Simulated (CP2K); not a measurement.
# Two attempts at CH4N (SMILES [CH2]N)

Wanted: energy and one-electron properties of CH4N, UHF-D4/DZVP-MOLOPT-PBE0-GTH (core potential, admm exchange PBEX, admm type ADMM2, ngrids 4).

Program for the calculation: CP2K 2026.2.

1 further run of the same task is left out (set aside as unsound or not needed).

## Step 1: The molecule

CH4N has 6 atoms, charge 0, and is taken as a doublet. As SMILES, `[CH2]N`. Geometry: relaxed at PBE0-D4/def2-TZVP. This is one conformer, not always the lowest.

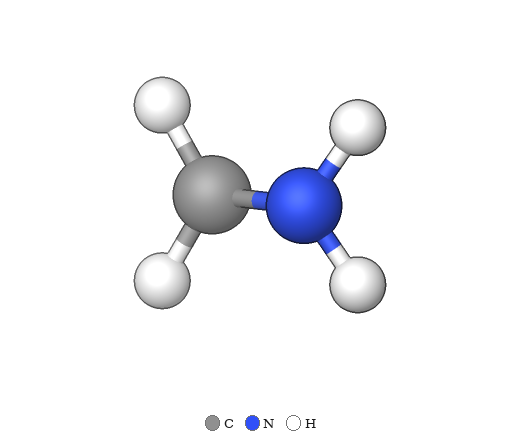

Viewed from a chosen angle; carbon grey, nitrogen blue, hydrogen white.

## Step 2: First attempt

Contents of run.inp:

```
&GLOBAL
  PROJECT_NAME run
  RUN_TYPE ENERGY_FORCE
  PRINT_LEVEL MEDIUM
&END GLOBAL
&FORCE_EVAL
  METHOD Quickstep
  &DFT
    BASIS_SET_FILE_NAME BASIS_MOLOPT_UZH
    BASIS_SET_FILE_NAME BASIS_ADMM_UZH
    POTENTIAL_FILE_NAME POTENTIAL_UZH
    CHARGE -2
    MULTIPLICITY 2
    UNRESTRICTED_KOHN_SHAM T
    &QS
      METHOD GAPW
      EPS_DEFAULT 1.0E-10
    &END QS
    &MGRID
      CUTOFF 280
      REL_CUTOFF 40
      NGRIDS 4
    &END MGRID
    &POISSON
      PERIODIC NONE
      POISSON_SOLVER MULTIPOLE
    &END POISSON
    &SCF
      SCF_GUESS ATOMIC
      EPS_SCF 5.0E-07
      MAX_SCF 87
      ADDED_MOS 10
      &DIAGONALIZATION
        ALGORITHM STANDARD
      &END DIAGONALIZATION
      &MIXING
        METHOD DIRECT_P_MIXING
        ALPHA 0.4
      &END MIXING
    &END SCF
    &XC
      &XC_FUNCTIONAL NONE
      &END XC_FUNCTIONAL
      &HF
        FRACTION 1
        &SCREENING
          EPS_SCHWARZ 1.0E-09
        &END SCREENING
        &MEMORY
          MAX_MEMORY 1050
        &END MEMORY
      &END HF
      &VDW_POTENTIAL
        POTENTIAL_TYPE PAIR_POTENTIAL
        &PAIR_POTENTIAL
          TYPE DFTD4
          REFERENCE_FUNCTIONAL HF
        &END PAIR_POTENTIAL
      &END VDW_POTENTIAL
    &END XC
    &AUXILIARY_DENSITY_MATRIX_METHOD
      ADMM_TYPE ADMM2
      EXCH_CORRECTION_FUNC PBEX
    &END AUXILIARY_DENSITY_MATRIX_METHOD
    &LOCALIZE
      METHOD JACOBI
      OPERATOR BERRY
      EPS_LOCALIZATION 1.0E-5
      &PRINT
        &WANNIER_CENTERS
          IONS+CENTERS T
          FILENAME =centres.xyz
        &END WANNIER_CENTERS
        &WANNIER_SPREADS
          FILENAME =spreads.txt
        &END WANNIER_SPREADS
      &END PRINT
    &END LOCALIZE
    &PRINT
      &MOMENTS
        PERIODIC F
        REFERENCE COM
        MAX_MOMENT 2
      &END MOMENTS
      &MO ON
        ENERGIES T
        OCCUPATION_NUMBERS T
        NDIGITS 6
        &EACH
          QS_SCF 0
        &END EACH
        ADD_LAST NUMERIC
      &END MO
      &LOWDIN ON
      &END LOWDIN
      &HIRSHFELD OFF
      &END HIRSHFELD
      &KINETIC_ENERGY ON
      &END KINETIC_ENERGY
    &END PRINT
  &END DFT
  &SUBSYS
    &CELL
      ABC 9.5 9.8 8
      PERIODIC NONE
    &END CELL
    &COORD
      C     -0.319900    -0.571400    -0.195400
      N      0.368400     0.544400     0.254100
      H     -1.285500    -0.763000     0.252600
      H      0.275200    -1.412900    -0.523600
      H      1.200400     0.778600    -0.264400
      H     -0.196500     1.360300     0.430400
    &END COORD
    &TOPOLOGY
      &CENTER_COORDINATES
      &END CENTER_COORDINATES
    &END TOPOLOGY
    &KIND C
      BASIS_SET ORB DZVP-MOLOPT-PBE0-GTH-q4
      BASIS_SET AUX_FIT admm-dzp-q4
      POTENTIAL GTH-PBE0-q4
    &END KIND
    &KIND N
      BASIS_SET ORB DZVP-MOLOPT-PBE0-GTH-q5
      BASIS_SET AUX_FIT admm-dzp-q5
      POTENTIAL GTH-PBE0-q5
    &END KIND
    &KIND H
      BASIS_SET ORB DZVP-MOLOPT-PBE0-GTH-q1
      BASIS_SET AUX_FIT admm-dzp-q1
      POTENTIAL GTH-PBE0-q1
    &END KIND
  &END SUBSYS
  &PRINT
    &FORCES ON
    &END FORCES
  &END PRINT
&END FORCE_EVAL
```

The run is started by

```console
$ OMP_NUM_THREADS=1 cp2k.psmp -i run.inp > run.out 2>&1
```

Output:

```text
CP2K| version string:                                       CP2K version 2026.2
[...]
 GLOBAL| Method name                                                        CP2K
[...]
 GLOBAL| Run type                                                   ENERGY_FORCE
[...]
 DFT| Spin unrestricted (spin-polarized) Kohn-Sham calculation               UKS
 DFT| Multiplicity                                                             2
[...]
 DFT| Charge                                                                  -2
[...]
 QS| Method:                                                                GAPW
[...]
 QS| Density cutoff [a.u.]:                                                140.0
[...]
 QS| Relative density cutoff [a.u.]:                                        20.0
[...]
                             - Atoms:                                          6
[...]
                             - Spherical basis functions:                     46
[...]
 Number of electrons:                                                          8
[...]
     1 P_Mix/Diag. 0.40E+00    1.6     0.98152466       -15.3520571324 -1.54E+01
[...]
    26 DIIS/Diag.  0.17E-06    1.3     0.00000041       -16.7801662490 -1.32E-12
  *** SCF run converged in    26 steps ***
[...]
  Overlap energy of the core charge distribution:               0.00000113604872
  Self energy of the core charge distribution:                -43.72485661040236
  Core Hamiltonian energy:                                     14.04598145378862
  Hartree energy:                                              30.40348377844080
  Exchange-correlation energy:                                  0.22551196726285
  Hartree-Fock Exchange energy:                                -5.41110366491157
  Dispersion energy:                                           -0.01963117282210
[...]
  Ideal and single determinant S**2 :                    0.750000       0.753443
[...]
                     Mulliken Population Analysis
 #  Atom  Element  Kind  Atomic population (alpha,beta) Net charge  Spin moment
       1     C        1         3.070431     2.460449    -1.530880     0.609982
       2     N        2         3.106070     2.718002    -0.824073     0.388068
       3     H        3         0.454646     0.471549     0.073806    -0.016903
       4     H        3         0.454835     0.471777     0.073389    -0.016942
       5     H        3         0.456805     0.439001     0.104194     0.017804
       6     H        3         0.457214     0.439222     0.103564     0.017992
 # Total charge and spin        8.000000     7.000000    -2.000000     1.000000
[...]
  Dipole moment [Debye]
    X=  0.5530187E+00 Y=  0.5077205E+00 Z=  0.7051515E+00  Total=      1.0299750
  Quadrupole moment [Debye*Angstrom]
[...]
 ENERGY| Total FORCE_EVAL ( QS ) energy [hartree]            -16.780166249000139
 FORCES| Atomic forces [hartree/bohr]
 FORCES|   Atom     x               y               z               |f|
 FORCES|      1 -8.83906924E-02 -1.06156254E-01 -8.71106945E-02   1.63310557E-01
 FORCES|      2  6.99627173E-02  6.78023629E-02  8.13388335E-02   1.26917091E-01
 FORCES|      3 -4.93839404E-03 -1.97609081E-02  1.36739403E-02   2.45327917E-02
 FORCES|      4 -4.88524521E-04 -2.15039033E-02  1.01402257E-02   2.37798379E-02
 FORCES|      5  1.13294553E-02  4.00241343E-02 -9.11485258E-03   4.25836638E-02
 FORCES|      6  1.26941993E-02  3.95507730E-02 -8.89657617E-03   4.24800590E-02
 FORCES| Sum     1.68760933E-04 -4.37955034E-05  3.08762531E-05
 FORCES| Total atomic force                                       1.77063947E-04
[...]
```

It also wrote centres.xyz:

```text
14
 Particles+Wannier centers. Iteration:1_0
  C         4.4726500000        4.3549000000        3.8512000000
  N         5.1609500000        5.4707000000        4.3007000000
  H         3.5070500000        4.1633000000        4.2992000000
  H         5.0677500000        3.5134000000        3.5230000000
  H         5.9929500000        5.7049000000        3.7822000000
  H         4.5960500000        6.2866000000        4.4770000000
  X        -4.7335329932       -3.6717078040       -3.5900068069
  X        -4.5990655727        3.7042119796        3.6922428858
  X        -3.7179443823       -4.1114168451        3.9168828302
  X        -4.7111387815        4.8697047494       -3.9389204981
  X         3.7934251601        4.1662468144       -3.7760541910
  X        -4.2006882188       -4.3787496317       -3.3549259850
  X         4.3104889580        4.3761558784        3.4601489922
  X        -4.3755043784       -4.1514158395       -3.8757969485
      13
 Particles+Wannier centers. Iteration:1_0
  C         4.4726500000        4.3549000000        3.8512000000
  N         5.1609500000        5.4707000000        4.3007000000
  H         3.5070500000        4.1633000000        4.2992000000
  H         5.0677500000        3.5134000000        3.5230000000
  H         5.9929500000        5.7049000000        3.7822000000
  H         4.5960500000        6.2866000000        4.4770000000
  X        -4.7065164628       -3.8107629812       -3.6324904176
  X        -4.5750208575        3.7172718539        3.6963998319
  X        -3.8329016792       -4.1766990977        3.9417698401
  X        -4.6322845507       -4.7983670327       -3.8969804353
  X         3.7957184107        4.1893526934       -3.7578390656
  X        -4.1954424949       -4.3729956507       -3.3505975751
  X         4.3078457118        4.3808741689        3.4529413120
```

It also wrote spreads.txt:

```text
8
1_0
     1      3.62598700      3.34882785
     2      2.89325878      2.71436348
     3      3.43684971      3.18589743
     4      3.04592974      2.84698574
     5      2.87517043      2.69469817
     6      2.81655969      2.62499246
     7      4.50572774      4.00750845
     8      6.88638639      5.91744176
 Total    30.0858694900   27.3407153382
     7
1_0
     1      2.23887606      2.13131004
     2      2.72113551      2.56214921
     3      2.23310128      2.12198827
     4      2.09274532      1.99815377
     5      2.69314162      2.53330961
     6      2.89564681      2.69202916
     7      4.47620702      3.98515558
 Total    19.3508536203   18.0240956420
```

Run time: 38 s. Hardware: 1 thread of Arm Neoverse V2, shared host; peak memory 0.62 GiB.

## Step 3: Diagnosis

It ran to the end. The result can't be trusted all the same.

The fault: the charge typed isn't that of the species meant. To mend it: charge 0 in place of -2.

## Step 4: The mended input

Contents of molecule.inp:

```
&global
    project_name molecule
    run_type ENERGY_FORCE
    print_level MEDIUM
&end global
&force_eval
    method QUICKSTEP
    &dft
        basis_set_file_name BASIS_MOLOPT_UZH
        basis_set_file_name BASIS_ADMM_UZH
        potential_file_name POTENTIAL_UZH
        multiplicity 2
        spin_polarized T
        &qs
            method GAPW
            eps_default 1.0E-10
        &end qs
        # plane-wave cutoff in Ry
        &mgrid
            cutoff 280
            rel_cutoff 40
            ngrids 4
        &end mgrid
        # no periodic images
        &poisson
            periodic NONE
            poisson_solver MULTIPOLE
        &end poisson
        # self-consistent field
        &scf
            scf_guess ATOMIC
            eps_scf 5.0E-07
            max_scf 60
            added_mos 3
            &diagonalization
                algorithm STANDARD
            &end diagonalization
            &mixing
                method DIRECT_P_MIXING
                alpha 0.4
            &end mixing
        &end scf
        # exchange and correlation
        &xc
            &xc_functional NONE
            &end xc_functional
            # exact exchange
            &hf
                fraction 1
                &screening
                    eps_schwarz 1.0E-09
                &end screening
                &memory
                    max_memory 1050
                &end memory
            &end hf
            &vdw_potential
                potential_type PAIR_POTENTIAL
                &pair_potential
                    type DFTD4
                    reference_functional HF
                &end pair_potential
            &end vdw_potential
        &end xc
        &auxiliary_density_matrix_method
            admm_type ADMM2
            exch_correction_func PBEX
        &end auxiliary_density_matrix_method
        &localize
            method JACOBI
            operator BERRY
            eps_localization 1.0E-5
            # extra output
            &print
                &wannier_centers
                    ions+centers T
                    filename =centres.xyz
                &end wannier_centers
                &wannier_spreads
                    filename =spreads.txt
                &end wannier_spreads
            &end print
        &end localize
        # extra output
        &print
            &moments
                periodic F
                reference COM
                max_moment 2
            &end moments
            &mo ON
                energies T
                occupation_numbers T
                ndigits 6
                &each
                    qs_scf 0
                &end each
                add_last NUMERIC
            &end mo
            &lowdin ON
            &end lowdin
            &hirshfeld OFF
            &end hirshfeld
            &kinetic_energy ON
            &end kinetic_energy
        &end print
    &end dft
    &subsys
        # box in angstrom
        &cell
            abc 9.5 9.8 8
            periodic NONE
        &end cell
        &coord
            C     -0.319900    -0.571400    -0.195400
            N      0.368400     0.544400     0.254100
            H     -1.285500    -0.763000     0.252600
            H      0.275200    -1.412900    -0.523600
            H      1.200400     0.778600    -0.264400
            H     -0.196500     1.360300     0.430400
        &end coord
        &topology
            &center_coordinates
            &end center_coordinates
        &end topology
        &kind C
            basis_set ORB DZVP-MOLOPT-PBE0-GTH-q4
            basis_set AUX_FIT admm-dzp-q4
            potential GTH-PBE0-q4
        &end kind
        &kind N
            basis_set ORB DZVP-MOLOPT-PBE0-GTH-q5
            basis_set AUX_FIT admm-dzp-q5
            potential GTH-PBE0-q5
        &end kind
        &kind H
            basis_set ORB DZVP-MOLOPT-PBE0-GTH-q1
            basis_set AUX_FIT admm-dzp-q1
            potential GTH-PBE0-q1
        &end kind
    &end subsys
    # extra output
    &print
        &forces ON
        &end forces
    &end print
&end force_eval
```

The run is started by

```console
$ OMP_NUM_THREADS=1 cp2k.psmp molecule.inp > molecule.out
```

Output:

```text
CP2K| version string:                                       CP2K version 2026.2
[...]
 GLOBAL| Method name                                                        CP2K
[...]
 GLOBAL| Run type                                                   ENERGY_FORCE
[...]
 DFT| Spin unrestricted (spin-polarized) Kohn-Sham calculation               UKS
 DFT| Multiplicity                                                             2
[...]
 DFT| Charge                                                                   0
[...]
 QS| Method:                                                                GAPW
[...]
 QS| Density cutoff [a.u.]:                                                140.0
[...]
 QS| Relative density cutoff [a.u.]:                                        20.0
[...]
                             - Atoms:                                          6
[...]
                             - Spherical basis functions:                     46
[...]
 Number of electrons:                                                          7
[...]
     1 P_Mix/Diag. 0.40E+00    1.6     0.96233359       -15.6220985605 -1.56E+01
[...]
    19 DIIS/Diag.  0.69E-06    1.3     0.00000050       -17.4443645752 -2.87E-12
  *** SCF run converged in    19 steps ***
[...]
  Overlap energy of the core charge distribution:               0.00000113604872
  Self energy of the core charge distribution:                -43.72485661040236
  Core Hamiltonian energy:                                     13.27460885889500
  Hartree energy:                                              29.97666828688128
  Exchange-correlation energy:                                  0.22003835189119
  Hartree-Fock Exchange energy:                                -4.94400969763457
  Dispersion energy:                                           -0.00777293292070
[...]
  Ideal and single determinant S**2 :                    0.750000       0.759084
[...]
                     Mulliken Population Analysis
 #  Atom  Element  Kind  Atomic population (alpha,beta) Net charge  Spin moment
       1     C        1         2.531276     1.549962    -0.081238     0.981314
       2     N        2         2.644319     2.559288    -0.203607     0.085030
       3     H        3         0.461766     0.495024     0.043210    -0.033257
       4     H        3         0.461737     0.495093     0.043170    -0.033356
       5     H        3         0.450446     0.450316     0.099238     0.000130
       6     H        3         0.450456     0.450317     0.099227     0.000139
 # Total charge and spin        7.000000     6.000000    -0.000000     1.000000
[...]
  Dipole moment [Debye]
    X=  0.1411459E+00 Y=  0.8494614E+00 Z= -0.4275190E+00  Total=      0.9613944
  Quadrupole moment [Debye*Angstrom]
[...]
 ENERGY| Total FORCE_EVAL ( QS ) energy [hartree]            -17.444364575223876
 FORCES| Atomic forces [hartree/bohr]
 FORCES|   Atom     x               y               z               |f|
 FORCES|      1 -1.83510667E-02 -2.36602753E-02 -1.73017787E-02   3.45821026E-02
 FORCES|      2  1.94273450E-02  2.47710642E-02  1.80196691E-02   3.62730730E-02
 FORCES|      3 -7.08839448E-04 -7.60184129E-04  2.38675726E-03   2.60325632E-03
 FORCES|      4  1.44259027E-03 -1.61245878E-03  1.21533173E-03   2.48155621E-03
 FORCES|      5 -1.24117550E-03  7.42689356E-04 -1.91583669E-03   2.40052793E-03
 FORCES|      6 -3.59809147E-04  4.02950022E-04 -2.23621686E-03   2.30054280E-03
 FORCES| Sum     2.09044482E-04 -1.16214651E-04  1.67925797E-04
 FORCES| Total atomic force                                       2.92240507E-04
[...]
```

It also wrote centres.xyz:

```text
13
 Particles+Wannier centers. Iteration:1_0
  C         4.4726500000        4.3549000000        3.8512000000
  N         5.1609500000        5.4707000000        4.3007000000
  H         3.5070500000        4.1633000000        4.2992000000
  H         5.0677500000        3.5134000000        3.5230000000
  H         5.9929500000        5.7049000000        3.7822000000
  H         4.5960500000        6.2866000000        4.4770000000
  X        -4.6904586926       -3.8355792522       -3.6430256115
  X        -4.6154110581        3.7821780940        3.7204394216
  X        -3.8619496989       -4.1820682421        3.9526315802
  X        -4.6413542594       -4.8145452750       -3.9015581753
  X         3.8705926162        4.2065199629       -3.7857086289
  X        -4.2055222437       -4.3742125682       -3.3726225998
  X         4.3174993274        4.4193215997        3.4551646710
      12
 Particles+Wannier centers. Iteration:1_0
  C         4.4726500000        4.3549000000        3.8512000000
  N         5.1609500000        5.4707000000        4.3007000000
  H         3.5070500000        4.1633000000        4.2992000000
  H         5.0677500000        3.5134000000        3.5230000000
  H         5.9929500000        5.7049000000        3.7822000000
  H         4.5960500000        6.2866000000        4.4770000000
  X        -4.6785109743       -3.8320543678       -3.5863973004
  X        -4.6104419285        3.7696532912        3.5986151919
  X        -3.8252198706       -4.1895012659        3.9980191028
  X        -4.6512560740       -4.7004117890        3.9839155126
  X         3.7807885643        4.2320109921       -3.8532018642
  X        -4.3556757443       -4.6123793514       -3.4755669777
```

It took 28 s on 1 thread of Arm Neoverse V2, shared host; peak memory 0.62 GiB.

Atomic charges (e):

```
atom  Mulliken  Löwdin
  C1    -0.081  +0.001
  N2    -0.204  +0.061
  H3    +0.043  -0.019
  H4    +0.043  -0.019
  H5    +0.099  -0.012
  H6    +0.099  -0.012
```

## Step 5: Outcome

Level: UHF-D4/DZVP-MOLOPT-PBE0-GTH (core potential, admm exchange PBEX, admm type ADMM2, ngrids 4).

| quantity | value |
| --- | --- |
| total energy | -17.44436 Eh |
| dipole moment | 0.96 D |
| HOMO energy (highest over α and β) | -7.14 eV |
| LUMO energy (lowest over α and β) | 4.46 eV |
| dispersion energy | -20.41 kJ/mol |
| ⟨S²⟩ | 0.759 |
| largest force on an atom | 1.865 eV/Å |

What this shows: The largest force is 1.87 eV/Å: the shape isn't a stationary point for this species at this level.
